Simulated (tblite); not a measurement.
Geometry relaxation of C3H12BPSi

System: C3H12BPSi.
Method: GFN2-xTB geometry optimisation, gas phase (tblite 0.8.0).

It belongs to a series of runs on one base structure; here: constitutional isomer.

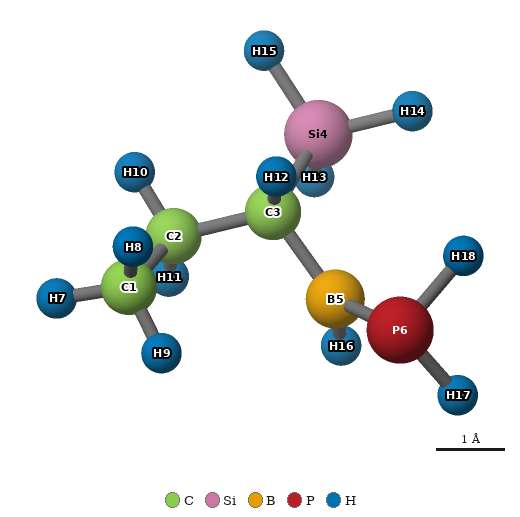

Fig. 1: The input geometry (ball-and-stick view, seen at a tilt; atoms are numbered from 1 in the order of the input).

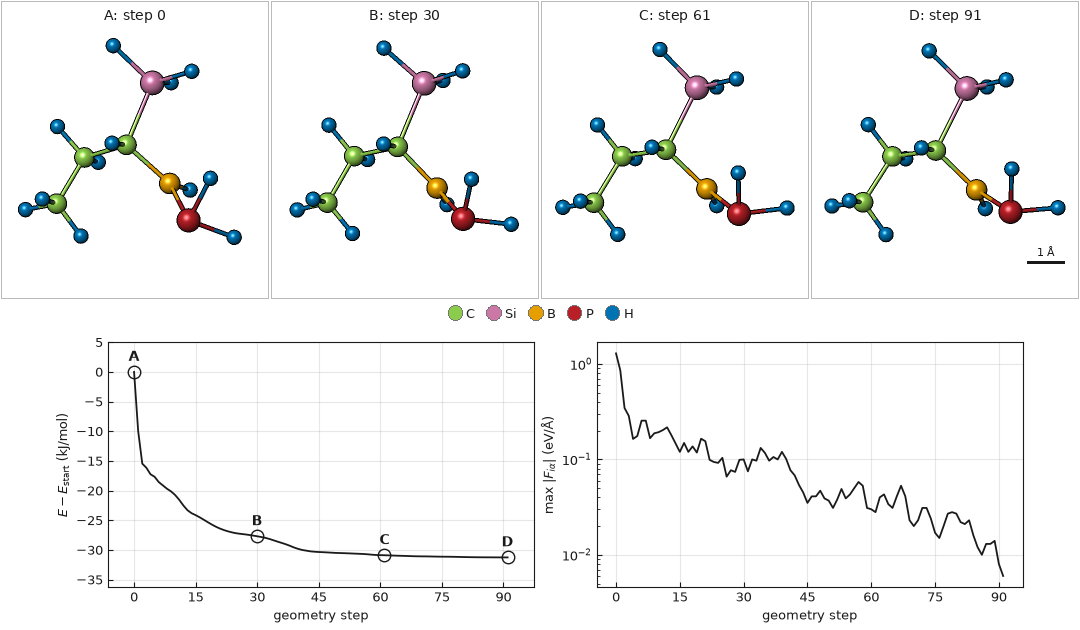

Fig. 2: Frames of the relaxation (ball-and-stick view, seen at a tilt) above the curves, on which the letters mark them (steps are counted from 0).

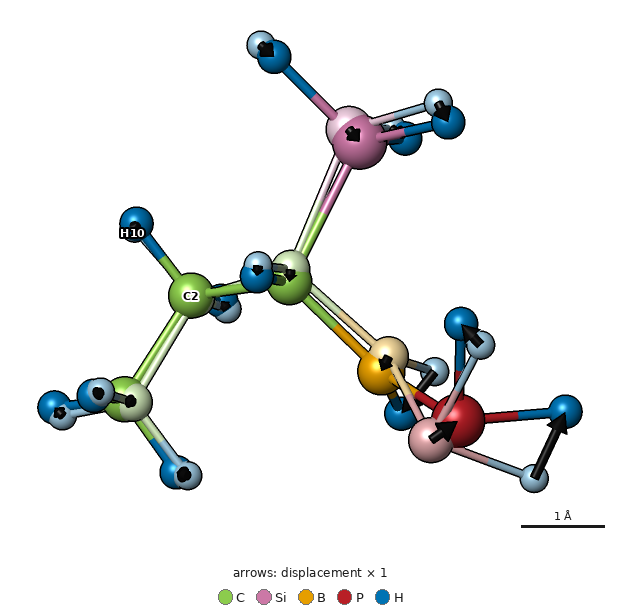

Fig. 3: Start (faint) and end (solid) with the displacements as black arrows, at true length (ball-and-stick view, seen at a tilt). The two geometries are laid on each other by the best rigid fit. The atom that moves furthest after the best rigid fit is H17 (0.89 Å). By element the largest moves are H 0.89 Å, P 0.41 Å, Si 0.22 Å, B 0.20 Å, C 0.16 Å. Among the contacts that change: P6–H17 1.452 → 1.382 Å, B5–P6 1.924 → 1.879 Å, C3–Si4 1.883 → 1.925 Å, C3–B5 1.588 → 1.554 Å. Among the angles that change: B5–P6–H17 94.2° → 99.7°, C2–C3–B5 111.7° → 115.8°, Si4–C3–H12 108.0° → 105.0°. The energy falls by 31.3 kJ/mol in 91 geometry steps. Largest force component: 1.3 eV/Å at the start, 0.006 eV/Å at the end. (Atoms are counted from 1 in the order of the input.)

The input that produced these results follows, with the program's output.

Input
```
{"job": {"kind": "relax", "xc": "GFN2-xTB", "basis": "xTB"}, "charge": 0, "multiplicity": 1}
C     -1.496600    -1.751700    -0.244500
C     -1.414900    -0.232200    -0.040900
C      0.010400     0.205200     0.396800
Si    -0.013200     2.019200     0.900700
B      1.064000     0.039500    -0.779800
P      2.594800    -1.105800    -0.560100
H     -2.552800    -2.020400    -0.489400
H     -1.195500    -2.283600     0.683000
H     -0.851800    -2.071900    -1.085000
H     -2.140300     0.035700     0.770300
H     -1.722700     0.284500    -0.965100
H      0.327000    -0.388800     1.273900
H     -0.447100     2.846900    -0.213500
H      1.342400     2.411500     1.328500
H     -0.949000     2.201300     2.032800
H      0.903500     0.608200    -1.800500
H      3.284900    -0.585400    -1.727000
H      3.248100    -0.205900     0.375100
```

The first line tells a small driver script what to run in tblite; the rest is the geometry in Å.

Launched with:
```bash
OMP_NUM_THREADS=1 python <driver script> task.json out
```

Output
```
step      E/eV     max force
  0    -489.51784    1.438
  1    -489.62117    0.907
  2    -489.67800    0.354
  3    -489.68522    0.286
  4    -489.69654    0.257
  5    -489.70093    0.265
  6    -489.71009    0.258
  7    -489.71594    0.257
  8    -489.72173    0.192
  9    -489.72642    0.200
 10    -489.73273    0.196
 11    -489.74112    0.239
 12    -489.75098    0.277
 13    -489.75925    0.249
 14    -489.76451    0.187
 15    -489.76793    0.159
 16    -489.77180    0.157
 17    -489.77602    0.150
 18    -489.78042    0.144
 19    -489.78460    0.139
 20    -489.78837    0.185
 21    -489.79160    0.165
 22    -489.79426    0.122
 23    -489.79645    0.122
 24    -489.79829    0.102
 25    -489.79968    0.106
 26    -489.80065    0.089
 27    -489.80149    0.089
 28    -489.80246    0.098
 29    -489.80361    0.109
 30    -489.80484    0.102
 31    -489.80614    0.102
 32    -489.80761    0.123
 33    -489.80958    0.159
 34    -489.81192    0.155
 35    -489.81427    0.117
 36    -489.81649    0.109
 37    -489.81886    0.117
 38    -489.82153    0.138
 39    -489.82450    0.133
 40    -489.82688    0.112
 41    -489.82878    0.087
 42    -489.82999    0.068
 43    -489.83120    0.075
 44    -489.83184    0.060
 45    -489.83232    0.044
 46    -489.83262    0.042
 47    -489.83300    0.044
 48    -489.83343    0.050
 49    -489.83382    0.042
 50    -489.83409    0.040
 51    -489.83431    0.042
 52    -489.83457    0.046
 53    -489.83489    0.050
 54    -489.83519    0.042
 55    -489.83547    0.048
 56    -489.83582    0.054
 57    -489.83636    0.068
 58    -489.83702    0.068
 59    -489.83753    0.038
 60    -489.83779    0.031
 61    -489.83795    0.032
 62    -489.83816    0.045
 63    -489.83844    0.047
 64    -489.83872    0.035
 65    -489.83893    0.034
 66    -489.83912    0.041
 67    -489.83938    0.053
 68    -489.83964    0.042
 69    -489.83981    0.025
 70    -489.83989    0.023
 71    -489.83996    0.026
 72    -489.84006    0.033
 73    -489.84023    0.037
 74    -489.84038    0.028
 75    -489.84047    0.020
 76    -489.84052    0.018
 77    -489.84059    0.023
 78    -489.84071    0.029
 79    -489.84087    0.035
 80    -489.84104    0.037
 81    -489.84120    0.030
 82    -489.84132    0.024
 83    -489.84143    0.024
 84    -489.84151    0.018
 85    -489.84156    0.015
 86    -489.84159    0.012
 87    -489.84163    0.013
 88    -489.84167    0.015
 89    -489.84170    0.017
 90    -489.84172    0.011
 91    -489.84173    0.007
```

Trajectory as extended XYZ (Å, eV, eV/Å), 6 of the 92 frames kept, from step=0 to step=91
```
18
Properties=species:S:1:pos:R:3:forces:R:3 step=0 energy=-489.51784
C    -1.4966   -1.7517   -0.2445   -0.3920  -0.1250  -0.1210
C    -1.4149   -0.2322   -0.0409   -0.1270  -0.0730   0.6930
C     0.0104    0.2052    0.3968    0.2380  -0.7060  -0.7420
Si   -0.0132    2.0192    0.9007    0.0750   0.5250   0.5840
B     1.0640    0.0395   -0.7798   -0.1790  -0.0840   0.3510
P     2.5948   -1.1058   -0.5601    0.5190   1.2940  -0.3510
H    -2.5528   -2.0204   -0.4894    0.8190   0.0510   0.2080
H    -1.1955   -2.2836    0.6830   -0.1770   0.3070  -0.6880
H    -0.8518   -2.0719   -1.0850   -0.2840   0.1370   0.5310
H    -2.1403    0.0357    0.7703    0.4260  -0.0910  -0.6110
H    -1.7227    0.2845   -0.9651    0.1900  -0.1450   0.3680
H     0.3270   -0.3888    1.2739   -0.3200   0.0940  -0.2150
H    -0.4471    2.8469   -0.2135   -0.0450   0.1260  -0.1240
H     1.3424    2.4115    1.3285   -0.1370   0.0090  -0.0370
H    -0.9490    2.2013    2.0328    0.1460  -0.0620  -0.1920
H     0.9035    0.6082   -1.8005   -0.0870  -0.2470   0.1020
H     3.2849   -0.5854   -1.7270   -0.2530  -0.3730   0.8980
H     3.2481   -0.2059    0.3751   -0.4120  -0.6360  -0.6540
18
Properties=species:S:1:pos:R:3:forces:R:3 step=18 energy=-489.78042
C    -1.4974   -1.7203   -0.2483    0.0350   0.0900   0.0290
C    -1.4133   -0.2132   -0.0138   -0.0150  -0.0090  -0.0190
C     0.0208    0.2016    0.3582   -0.0210  -0.0860  -0.0210
Si    0.0228    2.0322    0.9159   -0.0190  -0.0480  -0.0730
B     1.0082   -0.0041   -0.8295    0.0670  -0.0340  -0.0930
P     2.5975   -0.9735   -0.6358   -0.0030  -0.0630   0.0370
H    -2.5141   -2.0186   -0.5063    0.0980   0.0120   0.0090
H    -1.1933   -2.2542    0.6517   -0.0370  -0.0200  -0.0550
H    -0.8215   -2.0025   -1.0566   -0.0810  -0.0310   0.0450
H    -2.1172    0.0690    0.7738    0.0110  -0.0220   0.0440
H    -1.7175    0.3067   -0.9252    0.0040   0.0110   0.0170
H     0.3228   -0.3821    1.2349   -0.0090  -0.0020   0.0690
H    -0.4151    2.8935   -0.1766   -0.0370   0.0640  -0.0900
H     1.3476    2.4588    1.3496    0.1370  -0.0090   0.0440
H    -0.9234    2.1305    2.0215   -0.0750   0.0300   0.1170
H     0.6452    0.2767   -1.9083    0.0560  -0.0120  -0.0910
H     3.4404   -0.4399   -1.5921   -0.0600   0.1220   0.0380
H     3.1987   -0.3542    0.4420   -0.0500   0.0060  -0.0080
18
Properties=species:S:1:pos:R:3:forces:R:3 step=36 energy=-489.81649
C    -1.5321   -1.7190   -0.2440    0.0110  -0.0440  -0.0020
C    -1.4255   -0.2196    0.0130   -0.0250  -0.0380   0.0170
C     0.0316    0.1647    0.3185   -0.0590  -0.0350  -0.0570
Si    0.0874    2.0094    0.8554   -0.0070  -0.0690   0.0120
B     0.9957   -0.0716   -0.8852   -0.0640  -0.0010   0.0200
P     2.6478   -0.9259   -0.6558   -0.0280   0.0450   0.0220
H    -2.5469   -2.0125   -0.5081    0.0050   0.0570   0.0250
H    -1.2310   -2.2815    0.6373   -0.0060  -0.0020   0.0310
H    -0.8657   -1.9956   -1.0586   -0.0130  -0.0330  -0.0380
H    -2.0713    0.0538    0.8527   -0.0250  -0.0280  -0.0240
H    -1.7861    0.3124   -0.8713    0.0780   0.0470   0.0490
H     0.3467   -0.4143    1.1999   -0.0190   0.0970  -0.0460
H    -0.3651    2.9104   -0.2045    0.0490  -0.0390  -0.0750
H     1.4330    2.3774    1.2946    0.0540  -0.0020  -0.0260
H    -0.8434    2.1425    1.9751   -0.0340  -0.0030   0.0920
H     0.6405    0.1583   -1.9797    0.0080   0.0260  -0.0150
H     3.4458   -0.1121   -1.4346    0.0400   0.0180   0.0060
H     3.0299   -0.3707    0.5505    0.0360   0.0050   0.0080
18
Properties=species:S:1:pos:R:3:forces:R:3 step=55 energy=-489.83547
C    -1.5888   -1.7414   -0.2449   -0.0200  -0.0160  -0.0100
C    -1.4480   -0.2475    0.0284    0.0070  -0.0100  -0.0030
C     0.0150    0.1183    0.3005    0.0180  -0.0290   0.0010
Si    0.1478    1.9666    0.8132    0.0020  -0.0150   0.0120
B     0.9839   -0.0692   -0.9004    0.0150   0.0100  -0.0040
P     2.6911   -0.8034   -0.6383    0.0090   0.0000  -0.0060
H    -2.6206   -1.9990   -0.4721   -0.0430   0.0040   0.0200
H    -1.2738   -2.3194    0.6219    0.0120   0.0000  -0.0050
H    -0.9691   -2.0313   -1.0913    0.0260   0.0140   0.0050
H    -2.0711    0.0165    0.8881   -0.0170   0.0120  -0.0280
H    -1.8134    0.3099   -0.8368    0.0010   0.0160   0.0140
H     0.3485   -0.4513    1.1763   -0.0140  -0.0050   0.0350
H    -0.2686    2.8295   -0.2936    0.0060   0.0070   0.0140
H     1.5229    2.2839    1.2061    0.0060   0.0080  -0.0150
H    -0.7400    2.1631    1.9616   -0.0170  -0.0010  -0.0030
H     0.6374    0.1736   -1.9948    0.0130  -0.0200  -0.0100
H     3.4683    0.1293   -1.2970   -0.0040   0.0080  -0.0130
H     2.9698   -0.3219    0.6281   -0.0020   0.0160  -0.0050
18
Properties=species:S:1:pos:R:3:forces:R:3 step=73 energy=-489.84023
C    -1.6254   -1.7376   -0.2500   -0.0090  -0.0030   0.0060
C    -1.4487   -0.2472    0.0172    0.0110   0.0190   0.0070
C     0.0186    0.0864    0.3095    0.0130  -0.0060  -0.0060
Si    0.1674    1.9382    0.8139    0.0070  -0.0280   0.0080
B     0.9970   -0.1078   -0.8814   -0.0030  -0.0040   0.0140
P     2.7426   -0.7519   -0.6200    0.0080   0.0180   0.0310
H    -2.6708   -1.9764   -0.4328   -0.0160  -0.0030  -0.0120
H    -1.2854   -2.3192    0.6044    0.0020  -0.0100   0.0110
H    -1.0407   -2.0364   -1.1176    0.0050  -0.0010  -0.0020
H    -2.0807    0.0407    0.8624   -0.0010  -0.0030  -0.0020
H    -1.7837    0.3173   -0.8554   -0.0140  -0.0010  -0.0030
H     0.3283   -0.4807    1.1962    0.0030   0.0090  -0.0100
H    -0.2467    2.8030   -0.2912   -0.0050   0.0100  -0.0090
H     1.5465    2.2549    1.1915    0.0030   0.0040   0.0090
H    -0.7231    2.1389    1.9593   -0.0020   0.0050   0.0070
H     0.6446    0.0883   -1.9831    0.0020  -0.0010  -0.0150
H     3.4433    0.2246   -1.3019    0.0110  -0.0050  -0.0160
H     3.0080   -0.2288    0.6342   -0.0140  -0.0010  -0.0190
18
Properties=species:S:1:pos:R:3:forces:R:3 step=91 energy=-489.84173
C    -1.6406   -1.7357   -0.2494    0.0000   0.0000  -0.0010
C    -1.4482   -0.2459    0.0123    0.0000   0.0020   0.0040
C     0.0216    0.0810    0.3017    0.0010  -0.0020   0.0010
Si    0.1694    1.9279    0.8238    0.0030  -0.0020   0.0010
B     1.0050   -0.1193   -0.8846   -0.0020   0.0030   0.0010
P     2.7574   -0.7326   -0.5952   -0.0020   0.0020   0.0050
H    -2.6881   -1.9616   -0.4390    0.0000  -0.0020  -0.0050
H    -1.3139   -2.3191    0.6096    0.0000   0.0020   0.0000
H    -1.0541   -2.0448   -1.1123    0.0040  -0.0040   0.0000
H    -2.0764    0.0478    0.8584   -0.0020   0.0050   0.0020
H    -1.7844    0.3184   -0.8604    0.0050  -0.0020  -0.0010
H     0.3307   -0.4892    1.1865    0.0000   0.0020   0.0030
H    -0.2409    2.8033   -0.2755    0.0000  -0.0020   0.0010
H     1.5447    2.2464    1.2143    0.0030  -0.0040   0.0000
H    -0.7246    2.1200    1.9688    0.0000   0.0010  -0.0030
H     0.6561    0.0451   -1.9930   -0.0030   0.0010  -0.0020
H     3.4570    0.2013   -1.3357   -0.0030   0.0010  -0.0060
H     3.0206   -0.1365    0.6248   -0.0030  -0.0010   0.0010
```

Key numbers

- outcome: converged
- total energy: −489.8417 eV
- hardware: 1 CPU thread, shared host
- peak memory: 0.18 GiB

The GFN2-xTB geometry optimisation behind this (18 atoms in its input) took 0.49 s on one thread of Intel Xeon 6975P-C. The machine was shared with other jobs, which can slow a run.
